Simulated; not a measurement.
CH$_{4}$F$_{2}$GeO$_{2}$: geometry relaxation (part 1 of 2)

CH$_{4}$F$_{2}$GeO$_{2}$, computed with RKS B3LYP-D4/def2-SVP.

It belongs to a series of runs on one base structure; here: end point B relaxed.

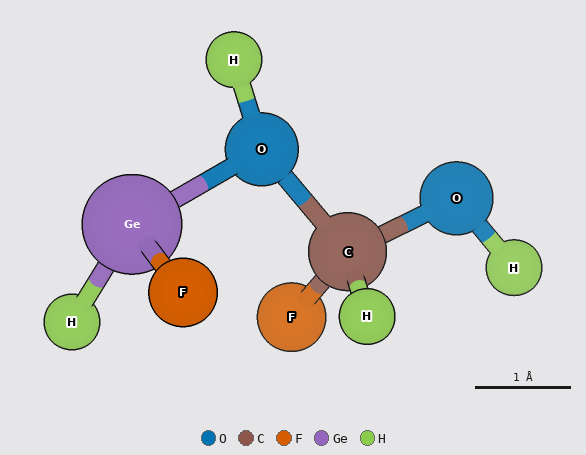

**Figure 1.** The input geometry (ball-and-stick view, seen at a tilt). Sticks mark near contacts. Bond lengths as drawn: C–F 1.37 Å, C–H 1.09 Å, C–O 1.37 to 1.47 Å, F–Ge 1.75 Å, Ge–H 1.53 Å, Ge–O 1.80 Å and H–O 0.98 to 0.99 Å.

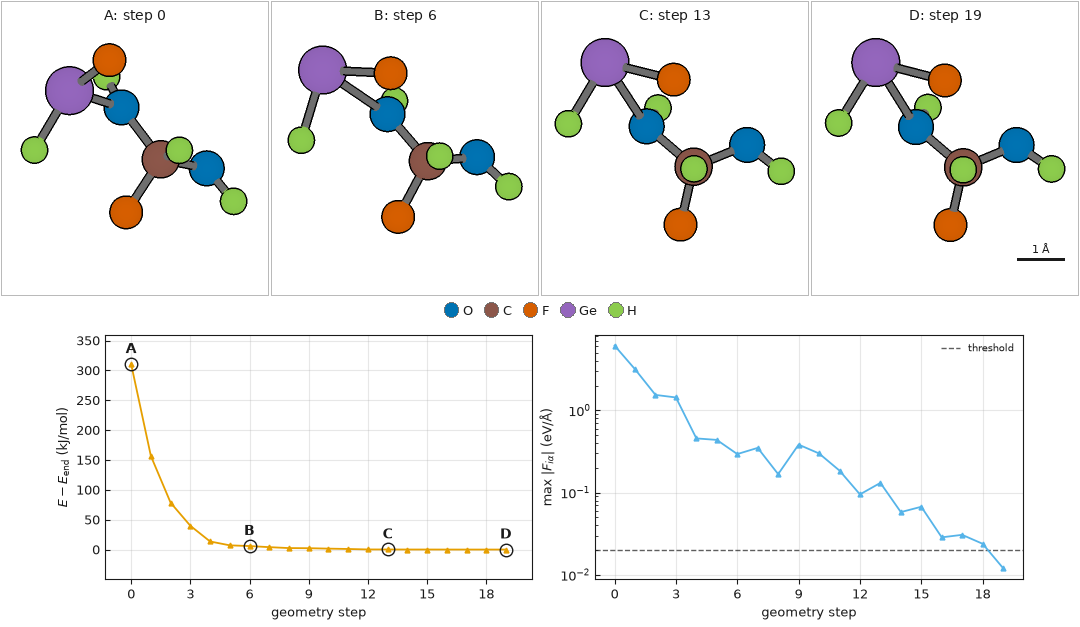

**Figure 2.** Frames of the relaxation (ball-and-stick view, seen at a tilt) above the curves, on which the letters mark them (the first geometry is step 0 here and step 1 in the log).

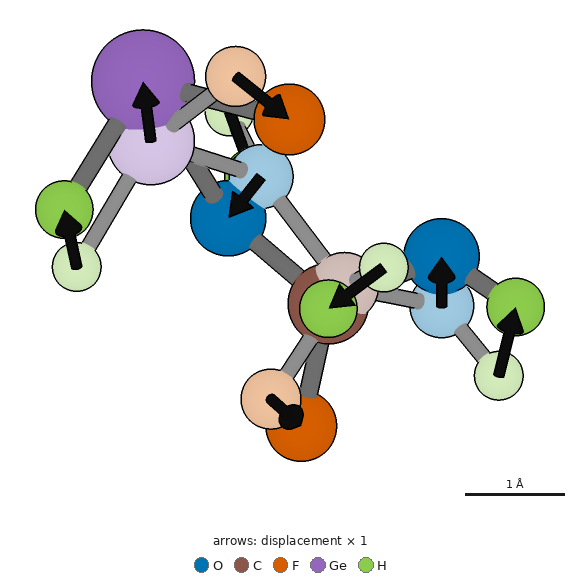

**Figure 3.** Start (faint) and end (solid) with the displacements as black arrows, at true length (ball-and-stick view, seen at a tilt). The two geometries are laid on each other by the best rigid fit. The largest move after the best rigid fit is that of H7, 0.77 Å. Largest moves by element: H 0.77 Å, F 0.74 Å, Ge 0.65 Å, O 0.58 Å, C 0.26 Å. Among the contacts that change: O4–Ge5 1.799 → 2.303 Å, Ge5–H9 1.529 → 1.614 Å, C2–O4 1.472 → 1.396 Å, Ge5–F6 1.751 → 1.800 Å. Among the angles that change: C2–O4–H10 153.6° → 108.3°, O4–Ge5–F6 111.0° → 85.4°, O4–Ge5–H9 108.3° → 85.2°. The energy falls by 310.4 kJ/mol in 19 geometry steps. Largest force component: 6.1 eV/Å at the start, 0.012 eV/Å at the end. (Atoms are counted from 1 in the order of the input.)

These pictures come from the run below.

Input
```yaml
crystal:
  periodic: [false, false, false]
  atoms:
    - { symbol: O, position_ang: [-1.1222, 0.3468, 1.9717] }
    - { symbol: C, position_ang: [-0.5728, -0.1194, 0.8024] }
    - { symbol: F, position_ang: [-0.0481, -1.3542, 1.0773] }
    - { symbol: O, position_ang: [0.5123, 0.7869, 0.3914] }
    - { symbol: Ge, position_ang: [1.0291, 0.266, -1.2514] }
    - { symbol: F, position_ang: [-0.2258, 0.5755, -2.4324] }
    - { symbol: H, position_ang: [-1.8719, -0.2382, 2.2] }
    - { symbol: H, position_ang: [-1.3136, -0.2096, 0.0087] }
    - { symbol: H, position_ang: [1.4128, -1.2128, -1.187] }
    - { symbol: H, position_ang: [1.15316, 1.52709, 0.53811] }
basis:
  gaussian: { orbitals: def2-SVP }
hamiltonian:
  xc: b3lyp
  dispersion: d4
relax:
  f_tol: 0.02
  max_steps: 50
```

Launch command:
```bash
dft run input.yaml --threads 2 --pin off --max-ram 3072MiB --backend cpu --events-out ev --progress --plain --runs-dir out
```

The program's output
```
The last accepted step is kept in [file] (removed where the run ends without a failure and the disk answers)
Engine: dft, x86_64-unknown-linux-gnu
Functional definition: B3LYP
  parameter a0 = 0.2
  parameter ax = 0.72
  parameter ac = 0.81
  exchange = (1 - a0 - ax)*slater_x + ax*b88_x + a0*exact_x
  correlation = (1 - ac)*vwn_rpa_c + ac*lyp_c
1290 factors; integrals over basis functions are off by at most 3.5e-4 eV
mean field evaluation 1: about -67124.8659 eV, gradient 6.4e1 eV
mean field evaluation 2: about -67114.3271 eV, gradient 1.0e2 eV
mean field evaluation 4: about -67131.4102 eV, gradient 4.9e0 eV
mean field evaluation 8: about -67131.4795 eV, gradient 1.2e-1 eV
mean field evaluation 16: about -67131.4796 eV, gradient 1.9e-5 eV
mean field -67131.47956705 eV, -2467.0363707379 hartree, gradient 1.9e-5 eV, S^2 0.000000; 0 other end points of the search recorded, 0 dependent functions left out
the calculation of the forces begins
reference -67131.47979633 eV, -2467.0363791638 hartree; 38, 38 occupied and 84, 84 virtual orbitals, 1290 factors
relax step   1: F+E_penalty+E_count = -67131.79911185 eV  Δ(F+E_penalty+E_count) = +0.000e0 eV  max|allowed force component| = 6.134e0 eV/Å  Δτ_max = 0.0000 Å  (28 SCF iters, accepted)
these checks for a lower state are left out or cut short: starts, cluster_reference, orbital_swaps, neighbouring_geometries, increment
1290 factors; integrals over basis functions are off by at most 2.8e-4 eV
mean field -67133.07345989 eV, -2467.0949452194 hartree, gradient 1.3e-5 eV, S^2 0.000000; 0 other end points of the search recorded, 0 dependent functions left out
[... from here on the field's lines of each further geometry are left out, up to the last ...]
relax step   2: F+E_penalty+E_count = -67133.39339370 eV  Δ(F+E_penalty+E_count) = -1.594e0 eV  max|allowed force component| = 3.165e0 eV/Å  Δτ_max = 0.1984 Å  (31 SCF iters, accepted)
relax step   3: F+E_penalty+E_count = -67134.20382945 eV  Δ(F+E_penalty+E_count) = -8.104e-1 eV  max|allowed force component| = 1.543e0 eV/Å  Δτ_max = 0.1972 Å  (30 SCF iters, accepted)
relax step   4: F+E_penalty+E_count = -67134.60371097 eV  Δ(F+E_penalty+E_count) = -3.999e-1 eV  max|allowed force component| = 1.437e0 eV/Å  Δτ_max = 0.1917 Å  (29 SCF iters, accepted)
relax step   5: F+E_penalty+E_count = -67134.87610027 eV  Δ(F+E_penalty+E_count) = -2.724e-1 eV  max|allowed force component| = 4.567e-1 eV/Å  Δτ_max = 0.1999 Å  (29 SCF iters, accepted)
relax step   6: F+E_penalty+E_count = -67134.94333365 eV  Δ(F+E_penalty+E_count) = -6.723e-2 eV  max|allowed force component| = 4.379e-1 eV/Å  Δτ_max = 0.1285 Å  (30 SCF iters, accepted)
relax step   7: F+E_penalty+E_count = -67134.95579104 eV  Δ(F+E_penalty+E_count) = -1.246e-2 eV  max|allowed force component| = 2.945e-1 eV/Å  Δτ_max = 0.0608 Å  (29 SCF iters, accepted)
relax step   8: F+E_penalty+E_count = -67134.97474684 eV  Δ(F+E_penalty+E_count) = -1.896e-2 eV  max|allowed force component| = 3.503e-1 eV/Å  Δτ_max = 0.1757 Å  (29 SCF iters, accepted)
relax step   9: F+E_penalty+E_count = -67134.99095163 eV  Δ(F+E_penalty+E_count) = -1.620e-2 eV  max|allowed force component| = 1.680e-1 eV/Å  Δτ_max = 0.1093 Å  (30 SCF iters, accepted)
relax step  10: F+E_penalty+E_count = -67134.99306847 eV  Δ(F+E_penalty+E_count) = -2.117e-3 eV  max|allowed force component| = 3.838e-1 eV/Å  Δτ_max = 0.1703 Å  (29 SCF iters, accepted)
relax step  11: F+E_penalty+E_count = -67135.00039361 eV  Δ(F+E_penalty+E_count) = -7.325e-3 eV  max|allowed force component| = 2.996e-1 eV/Å  Δτ_max = 0.0722 Å  (29 SCF iters, accepted)
relax step  12: F+E_penalty+E_count = -67135.00652421 eV  Δ(F+E_penalty+E_count) = -6.131e-3 eV  max|allowed force component| = 1.855e-1 eV/Å  Δτ_max = 0.1580 Å  (29 SCF iters, accepted)
relax step  13: F+E_penalty+E_count = -67135.01463517 eV  Δ(F+E_penalty+E_count) = -8.111e-3 eV  max|allowed force component| = 9.527e-2 eV/Å  Δτ_max = 0.0846 Å  (28 SCF iters, accepted)
relax step  14: F+E_penalty+E_count = -67135.01501252 eV  Δ(F+E_penalty+E_count) = -3.774e-4 eV  max|allowed force component| = 1.315e-1 eV/Å  Δτ_max = 0.0200 Å  (30 SCF iters, accepted)
relax step  15: F+E_penalty+E_count = -67135.01578376 eV  Δ(F+E_penalty+E_count) = -7.712e-4 eV  max|allowed force component| = 5.801e-2 eV/Å  Δτ_max = 0.0173 Å  (30 SCF iters, accepted)
relax step  16: F+E_penalty+E_count = -67135.01589350 eV  Δ(F+E_penalty+E_count) = -1.097e-4 eV  max|allowed force component| = 6.737e-2 eV/Å  Δτ_max = 0.0213 Å  (30 SCF iters, accepted)
relax step  17: F+E_penalty+E_count = -67135.01635101 eV  Δ(F+E_penalty+E_count) = -4.575e-4 eV  max|allowed force component| = 2.862e-2 eV/Å  Δτ_max = 0.0378 Å  (30 SCF iters, accepted)
relax step  18: F+E_penalty+E_count = -67135.01646214 eV  Δ(F+E_penalty+E_count) = -1.111e-4 eV  max|allowed force component| = 3.069e-2 eV/Å  Δτ_max = 0.0186 Å  (31 SCF iters, accepted)
relax step  19: F+E_penalty+E_count = -67135.01653706 eV  Δ(F+E_penalty+E_count) = -7.492e-5 eV  max|allowed force component| = 2.390e-2 eV/Å  Δτ_max = 0.0138 Å  (31 SCF iters, accepted)
the calculation of the forces begins
reference -67134.69468642 eV, -2467.1545241955 hartree; 38, 38 occupied and 84, 84 virtual orbitals, 1290 factors
relax step  20: F+E_penalty+E_count = -67135.01655898 eV  Δ(F+E_penalty+E_count) = -2.192e-5 eV  max|allowed force component| = 1.210e-2 eV/Å  Δτ_max = 0.0023 Å  (23 SCF iters, accepted)
1290 factors; integrals over basis functions are off by at most 3.9e-4 eV
mean field evaluation 160: about -67134.6944 eV, gradient 8.6e-2 eV
mean field -67134.69445473 eV, -2467.1545156810 hartree, gradient 1.4e-5 eV, S^2 0.000000; 1 other end points of the search recorded, 0 dependent functions left out
the calculation of the forces begins
reference -67134.69468642 eV, -2467.1545241955 hartree; 38, 38 occupied and 84, 84 virtual orbitals, 1290 factors
Total energy: -67135.01679067 eV, -2467.1663613084 hartree
Atom 0 at    -1.171687     0.684948     1.497770 Å, force    -0.002144    -0.009288     0.002531 eV/Å
Atom 1 at    -0.420167    -0.288581     0.901477 Å, force     0.001260     0.012098    -0.007524 eV/Å
Atom 2 at    -0.150173    -1.291292     1.791186 Å, force     0.002019     0.000500     0.001501 eV/Å
Atom 3 at     0.781670     0.311450     0.522411 Å, force    -0.007610    -0.005655     0.005119 eV/Å
Atom 4 at     1.112592     0.693637    -1.724072 Å, force     0.004429     0.002930    -0.002826 eV/Å
Atom 5 at    -0.666131     0.464244    -1.877457 Å, force    -0.001651    -0.001792     0.000473 eV/Å
Atom 6 at    -2.055117     0.343928     1.695512 Å, force     0.003240     0.003198    -0.001640 eV/Å
Atom 7 at    -0.872261    -0.731616     0.001743 Å, force     0.001318    -0.000814     0.001804 eV/Å
Atom 8 at     1.447302    -0.883246    -1.804942 Å, force    -0.002257     0.000684     0.002655 eV/Å
Atom 9 at     0.946931     1.064619     1.115182 Å, force     0.001396    -0.001862    -0.002094 eV/Å
Dipole moment:    -0.138073     0.152972     0.491720 e Å
```

Trajectory as extended XYZ (Å, eV, eV/Å), 20 frames, from step=1 to step=20
```
10
Properties=species:S:1:pos:R:3:forces:R:3 step=1 energy=-67131.79911
O    -1.1222    0.3468    1.9717   -0.1259   0.0457  -0.6824
C    -0.5728   -0.1194    0.8024   -0.2861   0.3040   4.3375
F    -0.0481   -1.3542    1.0773    0.1265   0.7369  -0.7849
O     0.5123    0.7869    0.3914   -3.4261  -1.9899   1.6445
Ge    1.0291    0.2660   -1.2514    6.1336   2.1718  -5.0045
F    -0.2258    0.5755   -2.4324   -1.6719  -0.6579   0.0890
H    -1.8719   -0.2382    2.2000    0.2829   0.2766   0.0209
H    -1.3136   -0.2096    0.0087    0.2905   0.1558  -0.8753
H     1.4128   -1.2128   -1.1870   -1.1642  -1.3280   0.3091
H     1.1532    1.5271    0.5381   -0.1591   0.2850   0.9462
10
Properties=species:S:1:pos:R:3:forces:R:3 step=2 energy=-67133.39339
O    -1.1343    0.3586    1.9818    0.1002   0.1110  -0.2398
C    -0.5855   -0.1247    0.8394    0.1481   0.3040   1.4439
F    -0.0430   -1.3502    1.0697   -0.0254   0.4364  -0.1904
O     0.4864    0.7497    0.3747   -1.2750  -0.4604   0.6158
Ge    1.1803    0.3540   -1.3450    2.9485   0.5484  -3.1645
F    -0.2562    0.5332   -2.4002   -0.4545  -0.4206   0.5370
H    -1.8743   -0.2295    2.2111    0.0882   0.1918   0.1013
H    -1.2983   -0.2042    0.0019    0.3032   0.0543  -0.2450
H     1.3595   -1.2261   -1.1820   -0.6750  -0.1086   0.0531
H     1.1184    1.5073    0.5674   -1.1583  -0.6562   1.0887
10
Properties=species:S:1:pos:R:3:forces:R:3 step=3 energy=-67134.20383
O    -1.1263    0.3864    1.9754    0.0053   0.1438   0.1698
C    -0.5933   -0.1322    0.8532    0.4839   0.4802  -0.4557
F    -0.0420   -1.3442    1.0780   -0.0457  -0.1186   0.2141
O     0.4539    0.7066    0.3467    0.4981   0.8250  -0.0355
Ge    1.3280    0.4090   -1.4635    0.1354  -0.5170  -1.4343
F    -0.2771    0.4936   -2.3318    0.4639  -0.1074   0.4946
H    -1.8623   -0.1934    2.2257   -0.0235   0.1552   0.1572
H    -1.2836   -0.2135   -0.0101    0.0899  -0.0981   0.1314
H     1.3188   -1.2120   -1.2032   -0.0642   0.4008  -0.1655
H     1.0370    1.4677    0.6484   -1.5432  -1.1639   0.9238
10
Properties=species:S:1:pos:R:3:forces:R:3 step=4 energy=-67134.60371
O    -1.1193    0.4352    1.9588   -0.0935   0.0084   0.1183
C    -0.5911   -0.1364    0.8520    0.4677   0.5839  -0.7604
F    -0.0425   -1.3391    1.1229   -0.0318  -0.3943   0.3267
O     0.4378    0.6794    0.3403    1.1941   1.3968   0.0613
Ge    1.4098    0.4159   -1.5829   -0.8032  -0.5675  -0.4524
F    -0.2756    0.4622   -2.2868    0.5747   0.0703   0.2105
H    -1.8543   -0.1271    2.2471   -0.0131   0.1388   0.1234
H    -1.2693   -0.2494   -0.0174   -0.0786  -0.1441   0.2490
H     1.3297   -1.1994   -1.3159    0.1760   0.3445  -0.0869
H     0.9279    1.4268    0.8006   -1.3922  -1.4367   0.2104
```

Timing: the B3LYP-D4/def2-SVP relaxation behind this (10 atoms in its input) took 30 s of wall time on 2 threads of AMD EPYC 9R45 (Zen 5), with a peak memory of 0.34 GiB. The host was shared, and the program was a development build.
